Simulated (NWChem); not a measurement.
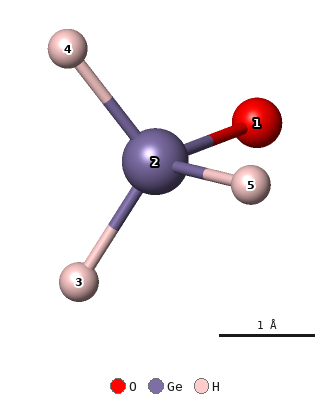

*The structure (ball-and-stick view, seen at a tilt; atoms are numbered from 1 in the order of the input). Sticks mark near contacts.*

Bond lengths as drawn: Ge–H 1.54 Å and Ge–O 1.79 Å.

**Run report: GeH3O, energy and gradient calculation**

The run: energy and gradient calculation of GeH3O, multiplicity 2, SMILES [O][GeH3]. Method and program: B3LYP/6-31G*, UKS (NWChem 7.3.0).

The geometry comes from this level: PBE0-D4/def2-TZVP.

The input:
```
start work
title "GeH3O"
memory total 2200 mb
geometry units angstroms noautosym nocenter noautoz
O     -1.443900     0.418600     0.777300
Ge     0.072300    -0.056300    -0.056900
H     -0.162200    -0.091200    -1.574700
H      0.548000    -1.418100     0.471500
H      1.035700     1.073400     0.341400
end
basis "ao basis" spherical bse
* library 6-31G*
end
dft
xc b3lyp
mult 2
grid xfine
convergence energy 1e-08
maxiter 100
mulliken
print low
end
task dft gradient
```

Command:
```bash
nwchem work.nw > work.out
```

Log:
```
Northwest Computational Chemistry Package (NWChem) 7.3.0
             --------------------------------------------------------

           Job information
           ---------------

    nwchem branch   = 7.3.0
    use scalapack   = T
    input           = work.nw
    prefix          = work.
    data base       = ./work.db
    status          = startup
    nproc           =        1

           Memory information
           ------------------

    heap     =     72089600 doubles =      550.0 Mbytes
    stack    =     72089597 doubles =      550.0 Mbytes
    global   =    144179200 doubles =     1100.0 Mbytes (distinct from heap & stack)
    total    =    288358397 doubles =     2200.0 Mbytes
    verify   = yes
    hardfail = no

           Directory information
           ---------------------

  0 permanent = .
  0 scratch   = .

                                NWChem Input Module
                                -------------------

                                       GeH3O
                                       -----

 Scaling coordinates for geometry "geometry" by  1.889725989
 (inverse scale =  0.529177249)

                             Geometry "geometry" -> ""
                             -------------------------

 Output coordinates in angstroms (scale by  1.889725989 to convert to a.u.)

  No.       Tag          Charge          X              Y              Z
 ---- ---------------- ---------- -------------- -------------- --------------
    1 O                    8.0000    -1.44390000     0.41860000     0.77730000
    2 Ge                  32.0000     0.07230000    -0.05630000    -0.05690000
    3 H                    1.0000    -0.16220000    -0.09120000    -1.57470000
    4 H                    1.0000     0.54800000    -1.41810000     0.47150000
    5 H                    1.0000     1.03570000     1.07340000     0.34140000

      Atomic Mass
      -----------

      O                 15.994910
      Ge                73.921900
      H                  1.007825

 Effective nuclear repulsion energy (a.u.)     113.9098896502

            Nuclear Dipole moment (a.u.)
            ----------------------------
        X                 Y               Z
 ---------------- ---------------- ----------------
   -14.7702872993     2.1000524911     6.8706657493

            XYZ format geometry
            -------------------
     5
 geometry
 O                    -1.44390000     0.41860000     0.77730000
 Ge                    0.07230000    -0.05630000    -0.05690000
 H                    -0.16220000    -0.09120000    -1.57470000
 H                     0.54800000    -1.41810000     0.47150000
 H                     1.03570000     1.07340000     0.34140000

 ==============================================================================
                                internuclear distances
 ------------------------------------------------------------------------------
       center one      |      center two      | atomic units |  angstroms
 ------------------------------------------------------------------------------
    2 Ge               |   1 O                |     3.39114  |     1.79451
    3 H                |   2 Ge               |     2.90301  |     1.53620
    4 H                |   2 Ge               |     2.90305  |     1.53623
    5 H                |   2 Ge               |     2.90490  |     1.53721
 ------------------------------------------------------------------------------
                         number of included internuclear distances:          4
 ==============================================================================

 ==============================================================================
                                 internuclear angles
 ------------------------------------------------------------------------------
        center 1       |       center 2       |       center 3       |  degrees
 ------------------------------------------------------------------------------
    1 O                |   2 Ge               |   3 H                |   109.65
    1 O                |   2 Ge               |   4 H                |   109.65
    1 O                |   2 Ge               |   5 H                |   102.39
    3 H                |   2 Ge               |   4 H                |   111.53
    3 H                |   2 Ge               |   5 H                |   111.61
    4 H                |   2 Ge               |   5 H                |   111.61
 ------------------------------------------------------------------------------
                            number of included internuclear angles:          6
 ==============================================================================

 Summary of "ao basis" -> "" (spherical)
 ------------------------------------------------------------------------------
       Tag                 Description            Shells   Functions and Types
 ---------------- ------------------------------  ------  ---------------------
 *                           6-31G*                   on all atoms

                                 NWChem DFT Module
                                 -----------------

                                       GeH3O

                      Basis "ao basis" -> "ao basis" (spherical)
                      -----
  [basis functions not shown]

 Summary of "ao basis" -> "ao basis" (spherical)
 ------------------------------------------------------------------------------
       Tag                 Description            Shells   Functions and Types
 ---------------- ------------------------------  ------  ---------------------
 O                           6-31G*                  6       14   3s2p1d
 Ge                          6-31G*                 12       32   5s4p3d
 H                           6-31G*                  2        2   2s

  Caching 1-el integrals
   Time after variat. SCF:      0.3

     ---------------------------------------------
      Total Density - Mulliken Population Analysis
     ---------------------------------------------

    Atom       Charge   Shell Charges
 -----------   ------   -------------------------------------------------------
    1 O    8     9.05   2.00  0.98  3.04  0.97  2.06  0.01
    2 Ge  32    31.30   2.00  2.00  6.00  2.00  5.99  1.14  1.57  0.15  0.30  6.88  2.97  0.29
    3 H    1     0.95   0.43  0.52
    4 H    1     0.95   0.43  0.52
    5 H    1     0.75   0.34  0.41

     --------------------------------------------
      Spin Density - Mulliken Population Analysis
     --------------------------------------------

    Atom       Charge   Shell Charges
 -----------   ------   -------------------------------------------------------
    1 O    8     0.41   0.00  0.00  0.26 -0.00  0.16 -0.00
    2 Ge  32     0.19   0.00  0.00  0.00  0.00  0.00  0.00  0.14  0.00  0.02  0.01 -0.00  0.02
    3 H    1     0.06   0.03  0.03
    4 H    1     0.06   0.03  0.04
    5 H    1     0.28   0.12  0.16
   Time prior to 1st pass:      0.3

           Memory utilization after 1st SCF pass:
           Heap Space remaining (MW):       34.93            34930912
          Stack Space remaining (MW):       72.09            72088980

   convergence    iter        energy       DeltaE   RMS-Dens  Diis-err    time
 ---------------- ----- ----------------- --------- --------- ---------  ------
 d= 0,ls=0.0,diis     1  -2153.5146428157 -2.27D+03  3.17D-02  1.87D-01     1.7
                                                     2.90D-02  2.71D-01
 d= 0,ls=0.0,diis     2  -2152.5513372305  9.63D-01  2.56D-02  2.61D+00     2.9
                                                     2.10D-02  1.83D+00
 d= 0,ls=0.0,diis     3  -2153.6792476699 -1.13D+00  3.45D-03  4.87D-02     4.2
                                                     2.26D-03  2.82D-02
 d= 0,ls=0.0,diis     4  -2153.7019209606 -2.27D-02  8.82D-04  3.84D-03     5.5
                                                     6.85D-04  2.13D-03
 d= 0,ls=0.0,diis     5  -2153.7033953541 -1.47D-03  4.51D-04  6.57D-04     6.9
                                                     2.31D-04  4.14D-04
  Resetting Diis
 d= 0,ls=0.0,diis     6  -2153.7036221772 -2.27D-04  1.05D-04  2.80D-05     8.2
                                                     9.46D-05  3.14D-05
 d= 0,ls=0.0,diis     7  -2153.7036398365 -1.77D-05  3.14D-05  1.13D-06     9.6
                                                     5.91D-05  2.48D-06
 d= 0,ls=0.0,diis     8  -2153.7036421909 -2.35D-06  2.42D-05  2.29D-06    11.0
                                                     1.81D-05  1.10D-06
 d= 0,ls=0.0,diis     9  -2153.7036430846 -8.94D-07  1.39D-05  2.19D-07    12.3
                                                     1.79D-05  3.90D-07
 d= 0,ls=0.0,diis    10  -2153.7036434325 -3.48D-07  7.76D-06  6.60D-08    13.7
                                                     9.88D-06  5.21D-08
 d= 0,ls=0.0,diis    11  -2153.7036435174 -8.49D-08  8.49D-07  5.45D-09    15.1
                                                     2.22D-06  4.87D-09
 d= 0,ls=0.0,diis    12  -2153.7036435248 -7.34D-09  1.05D-06  9.73D-10    16.5
                                                     3.75D-06  1.62D-09

         Total DFT energy =    -2153.703643524758
      One electron energy =    -3225.585204892728
           Coulomb energy =     1046.687481470336
    Exchange-Corr. energy =      -88.715809752600
 Nuclear repulsion energy =      113.909889650234

 Numeric. integr. density =       42.999999972409

     Total iterative time =     16.2s

     ---------------------------------------------
      Total Density - Mulliken Population Analysis
     ---------------------------------------------

    Atom       Charge   Shell Charges
 -----------   ------   -------------------------------------------------------
    1 O    8     8.33   2.00  0.96  2.72  0.99  1.66  0.01
    2 Ge  32    31.79   2.00  2.00  6.00  2.00  5.99  1.26  2.08  0.07  0.20  6.85  2.94  0.41
    3 H    1     0.97   0.49  0.48
    4 H    1     0.97   0.49  0.48
    5 H    1     0.95   0.48  0.46

     --------------------------------------------
      Spin Density - Mulliken Population Analysis
     --------------------------------------------

    Atom       Charge   Shell Charges
 -----------   ------   -------------------------------------------------------
    1 O    8     0.97   0.00  0.02  0.64 -0.01  0.32  0.00
    2 Ge  32    -0.07  -0.00 -0.00 -0.00 -0.00 -0.00 -0.01 -0.05 -0.00 -0.02  0.00 -0.00  0.01
    3 H    1     0.01   0.00  0.01
    4 H    1     0.01   0.00  0.01
    5 H    1     0.07   0.03  0.04

     -------------------------------------------
      Total Density - Lowdin Population Analysis
     -------------------------------------------

    Atom       Charge   Shell Charges
 -----------   ------   -------------------------------------------------------
    1 O    8     8.23   2.00  0.94  2.60  0.81  1.86  0.02
    2 Ge  32    31.86   2.00  2.00  5.99  1.98  5.90  0.85  1.83  0.33  0.65  6.65  3.08  0.61
    3 H    1     0.98   0.47  0.51
    4 H    1     0.98   0.47  0.51
    5 H    1     0.96   0.46  0.49

     ------------------------------------------
      Spin Density - Lowdin Population Analysis
     ------------------------------------------

    Atom       Charge   Shell Charges
 -----------   ------   -------------------------------------------------------
    1 O    8     0.95   0.00  0.02  0.62 -0.01  0.33  0.00
    2 Ge  32    -0.02  -0.00 -0.00 -0.00 -0.00 -0.00 -0.01 -0.03 -0.00 -0.01  0.00 -0.00  0.03
    3 H    1     0.01   0.00  0.00
    4 H    1     0.01   0.00  0.00
    5 H    1     0.05   0.03  0.02

     --------------------------
     Expectation value of S2:
     --------------------------
      <S2> =      0.7536 (Exact =     0.7500)

                         DFT ENERGY GRADIENTS

    atom               coordinates                        gradient
                 x          y          z           x          y          z
   1 O      -2.728575   0.791039   1.468884    0.006827  -0.002656  -0.004097
   2 Ge      0.136627  -0.106392  -0.107525   -0.001881   0.001952   0.001915
   3 H      -0.306514  -0.172343  -2.975752   -0.000332   0.000020   0.003926
   4 H       1.035570  -2.679820   0.891006   -0.002034   0.003211  -0.001004
   5 H       1.957189   2.028432   0.645152   -0.002579  -0.002527  -0.000741

 Task  times  cpu:       19.4s     wall:       19.4s
 Total times  cpu:       19.4s     wall:       19.4s
```

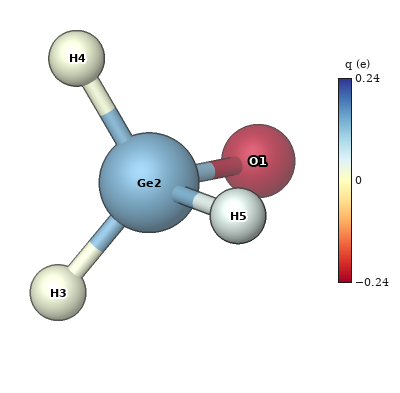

*Löwdin charges, as the colour of each atom (ball-and-stick view, seen at a tilt; atoms are numbered from 1 in the order of the input).*

By element: O −0.23, Ge +0.14 and H +0.02 to +0.04 e.

Key numbers:

```json
{"quantity": "outcome", "value": "converged"}
{"quantity": "total energy", "value": "−2153.703644 hartree"}
{"quantity": "largest force", "value": "0.432 eV/Å"}
{"quantity": "⟨S²⟩", "value": "0.754"}
{"quantity": "SCF solution under orbital rotations", "value": "stable"}
{"quantity": "hardware", "value": "1 thread of Intel Xeon (Granite Rapids), 16 GiB of memory available, shared host"}
{"quantity": "wall time", "value": "20 s"}
{"quantity": "peak memory", "value": "0.12 GiB"}
```
